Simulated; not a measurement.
# Li3Sn: which structure is lowest, part 3 of 3

2 trial structures of Li3Sn are relaxed, then compared.

DFT r2SCAN, scalar-relativistic, plane waves, PAW. Earlier steps stand in the parts before.

**9. Relaxing cell and atoms (candidate B)**

input.yaml

```yaml
crystal:
  lattice:
    - [5.8790523147, 0.0, 0.0]
    - [-2.9395261574, 5.0914086547, 0.0]
    - [0.0, 0.0, 4.7188465752]
  atoms:
    - { symbol: Li, position: [0.833, 0.666, 0.25] }
    - { symbol: Li, position: [0.167, 0.833, 0.75] }
    - { symbol: Li, position: [0.334, 0.167, 0.25] }
    - { symbol: Li, position: [0.167, 0.334, 0.75] }
    - { symbol: Li, position: [0.833, 0.167, 0.25] }
    - { symbol: Li, position: [0.666, 0.833, 0.75] }
    - { symbol: Sn, position: [0.3333333333, 0.6666666667, 0.25] }
    - { symbol: Sn, position: [0.6666666667, 0.3333333333, 0.75] }
basis:
  ecutwfc: 500
kpoints:
  mp_grid: { grid: [6, 6, 8] }
hamiltonian:
  xc: r2scan
scf:
  occupations: { method: gaussian, width: 0.1 }
output:
  forces: true
  stress: true
  eigenvalues: true
relax:
  adjacent_minimum: "off"
  f_tol: 0.01
  max_steps: 80
  cell: { stress_tol: 0.05 }
```

Command:

```console
> dft run input.yaml --threads 1 --pin off --max-ram 2560MiB --backend cpu --events-out ev --progress --plain --runs-dir out
```

Output:

```text
Warning: RAYON_NUM_THREADS=1 ignored (pool sized by the plan → 1); use --threads N
Engine: dft, aarch64-unknown-linux-gnu
Pseudopotentials: kind: paw
Pseudopotential: Li, paw, valence charge 3, recommended cutoff 500 eV (meta_gga), Li.paw
Pseudopotential: Sn, paw, valence charge 14, recommended cutoff 500 eV (meta_gga), Sn.paw
Functional definition: r2SCAN
  parameter k0 = 0.174
  parameter k1 = 0.065
  parameter a1 = 4.9479
  exchange = r2scan_x(k0 = k0, k1 = k1, a1 = a1)
  correlation = r2scan_c
Crystal: 8 atoms, lattice volume = 141.248 Å³
Basis set: ecut = 500 eV, 3629 PW (Γ), exchange–correlation on 180×180×144 points (64 copies of the dense FFT grid, shifted against one another)
Bands: 31, of which v1, the nominal top of the filled ones, is band 23 counted from 1 (22 counted from 0)
Symmetry: 24 space group operations
Space group: P63/mmc (ITA 194), of the structure as read, at distance tolerance 5.2e-5 Å
k-points: 35 of 288
Non-local potential: Li, projectors of the file, l = 0: 3, l = 1: 2, l = 2: 1
Non-local potential: Sn, projectors of the file, l = 0: 2, l = 1: 2, l = 2: 2, l = 3: 2
PAW form: soft (Blöchl's): semilocal exchange-correlation on the pseudo side does not see the compensation charge
PAW frozen core: Sn, regenerated for the run's functional (the file was generated under x = pbe(κ = 0.804, μ = 0.2195149727645171), c = pbe(β = 0.06672455060314922))
PAW one-centre angular grid: Li, 302 points (default); XC on 327 of its mesh's 2665 points in the sphere
PAW one-centre angular grid: Sn, 590 points (default); XC on 249 of its mesh's 2787 points in the sphere
Initial density: superposition of atomic densities (neutral atoms: chi_scale 0, normalization atom), corrected by the library's trained network
Initial wavefunctions: pseudopotential atomic-orbital guess
Functional: x = r2scan, c = r2scan; τ floored in thin density (d = 2e-4 eV/Å³)
SCF iter   1: F=—  HF=-13310.711893 eV  |F-HF|=—  |Δ(HF+E_count)|=         —  Δρ=4.32e-3  dr2=2.84e-2  dr2_τ=8.46e-3  ethr=1.77e-3  ⟨swp⟩=8.0  Hψ=5522  notcnv=0  defer=20
preconditioner: auto → Resta (q_TF=auto, 2.263 Å⁻¹)  ε∞=3.7  [insulator: Δε(μ)=0.129 eV  Ē_g=7.065 eV  σ=0.100 eV  W_gap=0.60  n_scr=26 (ndim 8)  ℏωp=11.7 eV  f_vac=0.000  D(μ)=1.31/eV (n_scr^D=6)  ε∞_Penn≈3.7]
SCF iter   2: F=—  HF=-13310.756771 eV  |F-HF|=—  |Δ(HF+E_count)|=   4.49e-2  Δρ=1.98e-3  dr2=5.60e-3  dr2_τ=8.73e-5  ethr=6.18e-5  ⟨swp⟩=2.0  Hψ=2373  notcnv=0  defer=77
SCF iter   3: F=—  HF=-13310.758429 eV  |F-HF|=—  |Δ(HF+E_count)|=   1.66e-3  Δρ=6.21e-4  dr2=5.29e-4  dr2_τ=1.45e-5  ethr=1.22e-5  ⟨swp⟩=2.0  Hψ=1255  notcnv=0  defer=77
SCF iter   4: F=—  HF=-13310.758636 eV  |F-HF|=—  |Δ(HF+E_count)|=   2.08e-4  Δρ=1.24e-4  dr2=3.09e-5  dr2_τ=2.25e-7  ethr=1.15e-6  ⟨swp⟩=2.9  Hψ=1608  notcnv=0  defer=77
SCF iter   5: F=—  HF=-13310.758643 eV  |F-HF|=—  |Δ(HF+E_count)|=   6.26e-6  Δρ=3.06e-5  dr2=1.48e-6  dr2_τ=3.63e-8  ethr=6.71e-8  ⟨swp⟩=2.0  Hψ=1256  notcnv=0  defer=77
SCF iter   6: F=-13310.758644 eV  HF=-13310.758644 eV  |F-HF|=5.04e-8  |Δ(HF+E_count)|=   1.37e-6  Δρ=5.59e-6  dr2=4.56e-8  dr2_τ=1.30e-9  ethr=2.17e-10  ⟨swp⟩=9.3  Hψ=5486  notcnv=0
SCF 1 converged in 6 iterations: F = -13310.758644 eV  dr2 = 4.56e-8
relax step   1: F+E_penalty+E_count = -13310.75864400 eV  Δ(F+E_penalty+E_count) = +0.000e0 eV  max|allowed force component| = 2.267e-1 eV/Å  Δτ_max = 0.0000 Å  P = +1.047 GPa  Ω = 141.248 Å³  (6 SCF iters, dr2 threshold 1.00e-7 eV, accepted)
Crystal: 8 atoms, lattice volume = 149.252 Å³
Basis set: ecut = 500 eV, 3737 PW (Γ), exchange–correlation on 180×180×144 points (64 copies of the dense FFT grid, shifted against one another)
Initial density: handed on by an earlier stage of this run
Initial wavefunctions: those handed on with the density
iter 1 solved again at ethr=1.64e-3 eV; its pass at ethr=3.10e-3 eV (dr2=7.55e-1 eV) is discarded
SCF iter   1: F=—  HF=-13310.706633 eV  |F-HF|=—  |Δ(HF+E_count)|=         —  Δρ=1.11e-2  dr2=7.55e-1  dr2_τ=8.67e-2  ethr=1.64e-3  ⟨swp⟩=1.4  Hψ=6406  notcnv=0
preconditioner: auto → Kerker (q_TF=auto, 2.242 Å⁻¹)  [metal: Δε(μ)=0.022 eV  Ē_g=7.028 eV  σ=0.100 eV  W_gap=0.12  n_scr=26 (ndim 8)  ℏωp=11.4 eV  f_vac=0.000  D(μ)=3.20/eV (n_scr^D=20)]
SCF iter   2: F=—  HF=-13310.854643 eV  |F-HF|=—  |Δ(HF+E_count)|=   1.48e-1  Δρ=7.44e-3  dr2=3.77e-1  dr2_τ=6.82e-4  ethr=1.64e-3  ⟨swp⟩=2.0  Hψ=1353  notcnv=0
SCF iter   3: F=—  HF=-13310.744988 eV  |F-HF|=—  |Δ(HF+E_count)|=   1.10e-1  Δρ=1.51e-3  dr2=1.16e-2  dr2_τ=2.18e-4  ethr=8.20e-4  ⟨swp⟩=2.3  Hψ=1467  notcnv=0
SCF iter   4: F=—  HF=-13310.746507 eV  |F-HF|=—  |Δ(HF+E_count)|=   1.52e-3  Δρ=8.89e-4  dr2=1.95e-3  dr2_τ=2.02e-5  ethr=2.51e-5  ⟨swp⟩=2.0  Hψ=1400  notcnv=0  defer=1
SCF iter   5: F=—  HF=-13310.747100 eV  |F-HF|=—  |Δ(HF+E_count)|=   5.93e-4  Δρ=1.49e-4  dr2=4.47e-5  dr2_τ=1.65e-6  ethr=4.23e-6  ⟨swp⟩=2.0  Hψ=1288  notcnv=0  defer=1
SCF iter   6: F=—  HF=-13310.747126 eV  |F-HF|=—  |Δ(HF+E_count)|=   2.56e-5  Δρ=4.19e-5  dr2=4.04e-6  dr2_τ=3.97e-8  ethr=9.72e-8  ⟨swp⟩=2.1  Hψ=1321  notcnv=0  defer=1
SCF iter   7: F=-13310.747128 eV  HF=-13310.747128 eV  |F-HF|=1.82e-7  |Δ(HF+E_count)|=   2.56e-6  Δρ=1.23e-5  dr2=3.24e-7  dr2_τ=1.04e-9  ethr=1.74e-9  ⟨swp⟩=9.4  Hψ=5295  notcnv=0
SCF 2 converged in 7 iterations: F = -13310.747128 eV  dr2 = 3.24e-7
relax step   2: F+E_penalty+E_count = -13310.74712832 eV  Δ(F+E_penalty+E_count) = +1.152e-2 eV  max|allowed force component| = 3.008e-1 eV/Å  Δτ_max = 0.1604 Å  P = +0.375 GPa  Ω = 149.252 Å³  energy of the carried Pulay correction = -2.133e-4 eV  (7 SCF iters, dr2 threshold 8.00e-7 eV, rejected (line search))
Crystal: 8 atoms, lattice volume = 148.823 Å³
iter 1 solved again at ethr=4.05e-4 eV; its pass at ethr=3.10e-3 eV (dr2=1.86e-1 eV) is discarded
SCF iter   1: F=—  HF=-13310.775441 eV  |F-HF|=—  |Δ(HF+E_count)|=         —  Δρ=5.91e-3  dr2=1.96e-1  dr2_τ=2.30e-2  ethr=4.05e-4  ⟨swp⟩=1.7  Hψ=5434  notcnv=0
preconditioner: auto → Kerker (q_TF=auto, 2.243 Å⁻¹)  [metal: Δε(μ)=0.102 eV  Ē_g=6.854 eV  σ=0.100 eV  W_gap=0.49  n_scr=26 (ndim 8)  ℏωp=11.4 eV  f_vac=0.000  D(μ)=1.62/eV (n_scr^D=8)]
SCF iter   2: F=—  HF=-13310.855700 eV  |F-HF|=—  |Δ(HF+E_count)|=   8.03e-2  Δρ=3.99e-3  dr2=1.07e-1  dr2_τ=2.83e-4  ethr=4.05e-4  ⟨swp⟩=2.0  Hψ=1445  notcnv=0  defer=1
SCF iter   3: F=—  HF=-13310.825656 eV  |F-HF|=—  |Δ(HF+E_count)|=   3.00e-2  Δρ=7.57e-4  dr2=3.14e-3  dr2_τ=1.08e-4  ethr=2.32e-4  ⟨swp⟩=2.0  Hψ=1433  notcnv=0  defer=1
SCF iter   4: F=—  HF=-13310.826565 eV  |F-HF|=—  |Δ(HF+E_count)|=   9.10e-4  Δρ=4.50e-4  dr2=4.64e-4  dr2_τ=6.29e-6  ethr=6.83e-6  ⟨swp⟩=2.0  Hψ=1298  notcnv=0  defer=2
SCF iter   5: F=—  HF=-13310.826811 eV  |F-HF|=—  |Δ(HF+E_count)|=   2.46e-4  Δρ=8.50e-5  dr2=1.61e-5  dr2_τ=6.45e-7  ethr=1.01e-6  ⟨swp⟩=2.0  Hψ=1329  notcnv=0  defer=2
SCF iter   6: F=—  HF=-13310.826823 eV  |F-HF|=—  |Δ(HF+E_count)|=   1.18e-5  Δρ=2.54e-5  dr2=1.07e-6  dr2_τ=1.89e-8  ethr=3.50e-8  ⟨swp⟩=2.4  Hψ=1605  notcnv=0  defer=2
SCF iter   7: F=—  HF=-13310.826817 eV  |F-HF|=—  |Δ(HF+E_count)|=   5.99e-6  Δρ=1.02e-5  dr2=2.18e-7  dr2_τ=3.71e-9  ethr=2.32e-9  ⟨swp⟩=2.0  Hψ=1677  notcnv=0  defer=2
SCF iter   8: F=—  HF=-13310.826817 eV  |F-HF|=—  |Δ(HF+E_count)|=   2.12e-7  Δρ=2.20e-6  dr2=1.05e-8  dr2_τ=1.15e-10  ethr=4.75e-10  ⟨swp⟩=2.5  Hψ=1660  notcnv=0  defer=2
SCF iter   9: F=—  HF=-13310.826817 eV  |F-HF|=—  |Δ(HF+E_count)|=   2.68e-9  Δρ=5.23e-7  dr2=7.45e-10  dr2_τ=5.92e-12  ethr=2.28e-11  ⟨swp⟩=3.0  Hψ=1906  notcnv=0  defer=2
SCF iter  10: F=-13310.826817 eV  HF=-13310.826817 eV  |F-HF|=1.09e-11  |Δ(HF+E_count)|=  1.91e-10  Δρ=1.37e-7  dr2=5.06e-11  dr2_τ=2.16e-13  ethr=1.00e-12  ⟨swp⟩=6.3  Hψ=3686  notcnv=0
the search or the solves at the SCF's close seem to have found levels that the self-consistency loop had missed (the run counts 2). By its estimate they hold under 1e-12 electrons; where the run keeps them, the occupations were computed again with them
SCF 3 converged in 10 iterations: F = -13310.826817 eV  dr2 = 5.06e-11
relax step   3: F+E_penalty+E_count = -13310.82681746 eV  Δ(F+E_penalty+E_count) = -6.817e-2 eV  max|allowed force component| = 1.578e-3 eV/Å  Δτ_max = 0.0730 Å  P = -0.155 GPa  Ω = 148.823 Å³  energy of the carried Pulay correction = -2.021e-4 eV  (10 SCF iters, accepted)
Crystal: 8 atoms, lattice volume = 148.015 Å³
iter 1 solved again at ethr=1.02e-7 eV; its pass at ethr=3.10e-3 eV (dr2=4.70e-5 eV) is discarded
SCF iter   1: F=—  HF=-13310.826826 eV  |F-HF|=—  |Δ(HF+E_count)|=         —  Δρ=1.33e-4  dr2=8.74e-5  dr2_τ=1.47e-4  ethr=1.02e-7  ⟨swp⟩=3.0  Hψ=5779  notcnv=0
eigensolver tolerance schedule calibrated: the retry pair's looser diagonalisation under-reported the residual by θ = 0.46 (0.10/decade); ethr = c·dr2/N_el runs at the constant in force after the calibration composes with the one it found (an armed cap, an earlier calibration), c = 9.4e-2
preconditioner: auto → Kerker (q_TF=auto, 2.245 Å⁻¹)  [metal: Δε(μ)=0.086 eV  Ē_g=6.916 eV  σ=0.100 eV  W_gap=0.44  n_scr=26 (ndim 8)  ℏωp=11.4 eV  f_vac=0.000  D(μ)=2.38/eV (n_scr^D=8)]
SCF iter   2: F=—  HF=-13310.827258 eV  |F-HF|=—  |Δ(HF+E_count)|=   4.32e-4  Δρ=1.11e-4  dr2=5.12e-5  dr2_τ=1.30e-7  ethr=1.02e-7  ⟨swp⟩=2.0  Hψ=1902  notcnv=0
SCF iter   3: F=—  HF=-13310.827243 eV  |F-HF|=—  |Δ(HF+E_count)|=   1.43e-5  Δρ=1.55e-5  dr2=7.96e-7  dr2_τ=9.93e-8  ethr=1.02e-7  ⟨swp⟩=2.0  Hψ=1293  notcnv=0
SCF iter   4: F=—  HF=-13310.827244 eV  |F-HF|=—  |Δ(HF+E_count)|=   8.93e-7  Δρ=1.32e-5  dr2=1.55e-7  dr2_τ=5.16e-9  ethr=1.62e-9  ⟨swp⟩=3.0  Hψ=2014  notcnv=0
SCF iter   5: F=-13310.827244 eV  HF=-13310.827244 eV  |F-HF|=6.11e-9  |Δ(HF+E_count)|=   1.11e-7  Δρ=3.65e-6  dr2=1.42e-8  dr2_τ=1.78e-10  ethr=1.49e-10  ⟨swp⟩=6.2  Hψ=4082  notcnv=0
SCF 4 converged in 5 iterations: F = -13310.827244 eV  dr2 = 1.42e-8
relax step   4: F+E_penalty+E_count = -13310.82724425 eV  Δ(F+E_penalty+E_count) = -4.268e-4 eV  max|allowed force component| = 1.146e-3 eV/Å  Δτ_max = 0.0006 Å  P = -0.005 GPa  Ω = 148.015 Å³  energy of the carried Pulay correction = -1.811e-4 eV  (5 SCF iters, dr2 threshold 7.31e-8 eV, accepted)
Initial wavefunctions: pseudopotential atomic-orbital guess (no wavefunctions were taken with the density)
iter 1 solved again at ethr=2.04e-7 eV; its pass at ethr=3.10e-3 eV (dr2=9.39e-5 eV) is discarded
SCF iter   1: F=—  HF=-13310.826769 eV  |F-HF|=—  |Δ(HF+E_count)|=         —  Δρ=1.53e-4  dr2=1.01e-6  dr2_τ=1.01e-7  ethr=2.04e-7  ⟨swp⟩=2.8  Hψ=7934  notcnv=0
preconditioner: auto → Kerker (q_TF=auto, 2.245 Å⁻¹)  [metal: Δε(μ)=0.086 eV  Ē_g=6.916 eV  σ=0.100 eV  W_gap=0.45  n_scr=26 (ndim 8)  ℏωp=11.4 eV  f_vac=0.000  D(μ)=2.38/eV (n_scr^D=8)]
SCF iter   2: F=—  HF=-13310.827249 eV  |F-HF|=—  |Δ(HF+E_count)|=   4.79e-4  Δρ=7.73e-5  dr2=1.68e-7  dr2_τ=1.76e-6  ethr=2.19e-9  ⟨swp⟩=2.0  Hψ=1904  notcnv=0
SCF iter   3: F=—  HF=-13310.827421 eV  |F-HF|=—  |Δ(HF+E_count)|=   1.72e-4  Δρ=1.37e-5  dr2=1.12e-8  dr2_τ=5.43e-8  ethr=3.65e-10  ⟨swp⟩=2.1  Hψ=1905  notcnv=0
SCF iter   4: F=—  HF=-13310.827426 eV  |F-HF|=—  |Δ(HF+E_count)|=   5.53e-6  Δρ=1.07e-6  dr2=2.19e-9  dr2_τ=1.23e-10  ethr=2.44e-11  ⟨swp⟩=2.0  Hψ=1902  notcnv=0
SCF iter   5: F=—  HF=-13310.827426 eV  |F-HF|=—  |Δ(HF+E_count)|=   1.32e-8  Δρ=4.04e-7  dr2=7.17e-10  dr2_τ=5.15e-12  ethr=4.77e-12  ⟨swp⟩=2.0  Hψ=1337  notcnv=0
SCF iter   6: F=—  HF=-13310.827426 eV  |F-HF|=—  |Δ(HF+E_count)|=  1.36e-10  Δρ=2.40e-7  dr2=2.61e-10  dr2_τ=2.28e-12  ethr=1.56e-12  ⟨swp⟩=2.0  Hψ=1254  notcnv=0
SCF iter   7: F=-13310.827426 eV  HF=-13310.827426 eV  |F-HF|=5.46e-12  |Δ(HF+E_count)|=  5.82e-11  Δρ=4.33e-8  dr2=4.32e-12  dr2_τ=1.94e-13  ethr=1.00e-12  ⟨swp⟩=3.5  Hψ=3624  notcnv=0
SCF 5 converged in 7 iterations: F = -13310.827426 eV  dr2 = 4.32e-12
relax step   5: F+E_penalty+E_count = -13310.82742626 eV  Δ(F+E_penalty+E_count) = -1.820e-4 eV  max|allowed force component| = 1.170e-3 eV/Å  Δτ_max = 0.0000 Å  P = -0.005 GPa  Ω = 148.015 Å³  stress off target by 9.48e-3 GPa  SCF on the basis re-selected at this cell (its energy is not comparable with the rows above)  (7 SCF iters)
basis re-selected at this cell: Δ(F+E_penalty+E_count) = -1.820e-4 eV, ΔP = +0.000 GPa vs the last step (what re-selecting the basis moved, of the pressure what is left beyond the Pulay correction that the steps carried, after the strain that the cell walked since its last selection, with what the two solves' SCF thresholds leave and, on support functions, any second-order correction that the steps lacked; it is no measure of the basis error at this ecutwfc). This SCF's stress stands 9.48e-3 GPa from its target on what of the cell is left free (relax.cell.stress_tol is 5.00e-2 GPa) and its largest allowed force component is 1.17e-3 eV/Å (relax.f_tol is 1.00e-2 eV/Å): within both
SCF converged after 7 iterations
Free energy (F): -13310.827426 eV
Harris-Foulkes:  -13310.827426 eV  (|F-HF|=5.46e-12)
Internal energy: -13310.815503 eV  (E = F + TS)
E sigma→0 (E₀):  -13310.821464 eV
Entropy (-TS):   -0.011924 eV (-1.490 meV/atom)
Fermi energy:    4.835707 eV
--- Per-component energies (eV) ---
  E_band       = -822.965061
  E_kinetic    = 505.443797
  E_local      = -3125.176447  (includes V_loc(G=0)·N_el)
  E_nonlocal   = -265.076193
  E_hartree    = 1583.274162
  E_xc         = -810.324767
  E_vxc        = -296.988095  (∫ρ·V_xc dr)
  E_paw        = -8451.526850  (= ΣΔE_a)
  E_vpaw       = -826.769144  (= ΣTr[D̂ρ^β])
  E_aug_tail   = -0.000599  (compensation charges beyond the density's cutoff)
  E_vtau       = 19.053326  (kinetic-family band-sum trace: ∫τ·v_τ [+ j·A + Jᵃ·Aᵃ] dr)
  E_ewald      = -2748.899245
  E_core_change = 1.470640  (= ΣΔE_core)
  E_smearing   = -0.011924  (= −TS)
  E_closure    = 0.000000  (closes the sum)
  Σ components = -13310.827426   (vs F -13310.827426, Δ=0.00e0)
--- Forces (eV/Å), atoms counted from 1 ---
  atom   1  Li    -0.00000000     0.00116955     0.00000000
  atom   2  Li    -0.00101286     0.00058477     0.00000000
  atom   3  Li    -0.00101286    -0.00058477     0.00000000
  atom   4  Li     0.00000000    -0.00116955     0.00000000
  atom   5  Li     0.00101286    -0.00058477     0.00000000
  atom   6  Li     0.00101286     0.00058477     0.00000000
  atom   7  Sn    -0.00000000    -0.00000000     0.00000000
  atom   8  Sn     0.00000000     0.00000000     0.00000000
  max |Σ_I F_I| component: 1.51e-17 eV/Å
--- Stress (GPa, compression-positive) ---
       -0.009481       0.000000       0.000000
        0.000000      -0.009481       0.000000
        0.000000       0.000000       0.004355
  P = ⅓ Tr σ = -0.0049 GPa (-0.049 kbar)
--- Band table (eV; the first three rows and the last of 35) ---
  k-point 0: bands = ["-42.8057", "-42.7891", "-42.7869", "-42.7869", "-42.7792", "-42.7792", "-16.5953", "-16.5885", "-16.5885", "-16.5884", "-16.5884", "-16.5851", "-16.5848", "-16.5848", "-16.5710", "-16.5710", "-3.5783", "-1.1185", "2.5535", "2.5535", "2.9700", "4.2416", "4.4967", "4.4967", "6.5942", "7.1680", "10.0470", "10.1444", "10.1444", "10.6105", "10.6105"]
  k-point 1: bands = ["-42.8050", "-42.7897", "-42.7866", "-42.7866", "-42.7795", "-42.7795", "-16.5942", "-16.5903", "-16.5903", "-16.5893", "-16.5893", "-16.5848", "-16.5825", "-16.5825", "-16.5708", "-16.5708", "-3.5004", "-1.2087", "2.6246", "2.6246", "2.8303", "4.3322", "4.4366", "4.4366", "6.0266", "7.5937", "9.4788", "9.6709", "9.6709", "9.8390", "9.8390"]
  k-point 2: bands = ["-42.8032", "-42.7915", "-42.7858", "-42.7858", "-42.7803", "-42.7803", "-16.5925", "-16.5925", "-16.5913", "-16.5910", "-16.5910", "-16.5841", "-16.5789", "-16.5789", "-16.5707", "-16.5707", "-3.2710", "-1.4887", "2.6737", "2.8314", "2.8314", "4.2487", "4.2487", "4.5414", "5.0832", "7.6689", "8.9319", "8.9319", "9.2802", "9.2802", "9.4101"]
  k-point 34: bands = ["-42.7933", "-42.7933", "-42.7870", "-42.7870", "-42.7831", "-42.7831", "-16.5907", "-16.5907", "-16.5871", "-16.5871", "-16.5861", "-16.5861", "-16.5796", "-16.5796", "-16.5767", "-16.5767", "-2.2501", "-2.2501", "1.7229", "1.7229", "2.6902", "2.6902", "5.3481", "5.3481", "6.9274", "6.9274", "9.3712", "9.3712", "11.6417", "11.6417", "12.0991"]
--- Relaxed structure (4 steps of the walk, 3 accepted, 1 SCFs on fresh bases) ---
  F+E_penalty+E_count = -13310.82742626 eV   max|allowed force component| = 1.170e-3 eV/Å   (the final SCF, on the basis selected at the relaxed cell)
  cell:  # Å, volume = 148.0148 Å³
    - [5.9664704816904806, 2.929700397188643e-11, 0.0]
    - [-2.983235240870612, 5.167115008059284, 0.0]
    - [0.0, 0.0, 4.801085211803181]
  atoms:
    - { symbol: Li, position: [0.8258866724749808, 0.6517733449499616, 0.25] }
    - { symbol: Li, position: [0.17411332752501926, 0.8258866724749809, 0.7499999999999999] }
    - { symbol: Li, position: [0.3482266550500384, 0.17411332752501918, 0.25] }
    - { symbol: Li, position: [0.17411332752501918, 0.34822665505003836, 0.7499999999999999] }
    - { symbol: Li, position: [0.8258866724749807, 0.1741133275250192, 0.25] }
    - { symbol: Li, position: [0.6517733449499616, 0.8258866724749807, 0.7499999999999999] }
    - { symbol: Sn, position: [0.3333333333333333, 0.6666666666666667, 0.25] }
    - { symbol: Sn, position: [0.6666666666666667, 0.3333333333333333, 0.7499999999999999] }
```

Wall time 1.8 min (1 thread of Arm Neoverse V1, shared host); peak memory 0.79 GiB.

Step by step:

```csv
step,energy from step 1 (eV/cell),largest force component (eV/Å),pressure (GPa),volume (Å³)
1,0.0000,0.2267,1.05,141.25
2,0.0115,0.3008,0.38,149.25
3,-0.0682,0.0016,-0.15,148.82
4,-0.0686,0.0011,-0.01,148.01
5,-0.0688,0.0012,0.00,148.01
```

Step 1 is the start. Step 5 repeats the geometry before it on a plane-wave basis chosen anew for that cell, so its energy need not be comparable with the rows above. Step 2 was tried and not accepted.

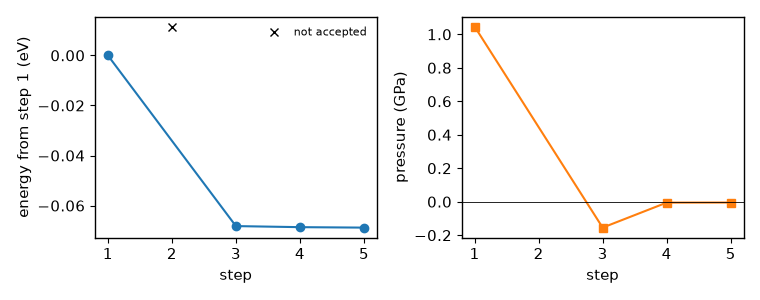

Energy and pressure along the relaxation.

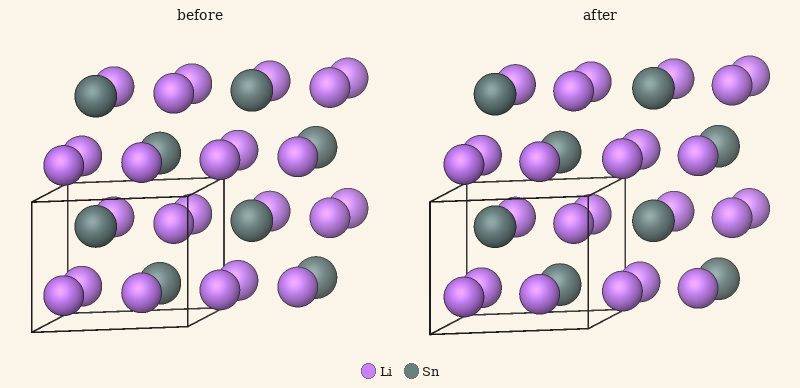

The structure before (left) and after (right) the relaxation, drawn at the same scale.

|  | before | after | change |
| --- | --- | --- | --- |
| a (Å) | 5.879 | 5.966 | +1.5 % |
| b (Å) | 5.879 | 5.966 | +1.5 % |
| c (Å) | 4.719 | 4.801 | +1.7 % |
| volume (Å³/atom) | 17.66 | 18.50 | +4.8 % |
| shortest distance (Å) | 2.904 | 2.850 | -1.9 % |
| space group (0.01 Å) | P6_3/mmc | P6_3/mmc | same |

Forces and stress were held to the start's 24 operations: a distortion of lower symmetry was not tested.

**10. Results**

What follows sums up all 3 parts.

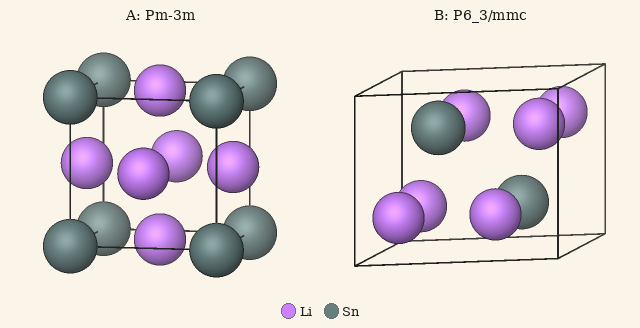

The relaxed structures, one cell each, at one scale.

Formation energies count from the elements, computed with the same settings in runs not shown here.

```
candidate                                   start  space group at the end  atoms  volume (Å³/atom)  energy above the lowest (meV/atom)  gap on the mesh (eV)  formation energy (eV/atom)
        B  Ni3Sn (D0_19) type (P6_3/mmc, No. 194)                P6_3/mmc      8             18.50                                 0.0                  0.00                      -0.343
        A      Cu3Au (L1_2) type (Pm-3m, No. 221)                   Pm-3m      4             18.64                                55.7                  0.00                      -0.287
```

The lowest is B, in P6_3/mmc; A follows 56 meV/atom higher. The ranking holds among these candidates alone. With -0.34 eV/atom the lowest lies under the elements, which doesn't yet make it stable against other compounds of them.
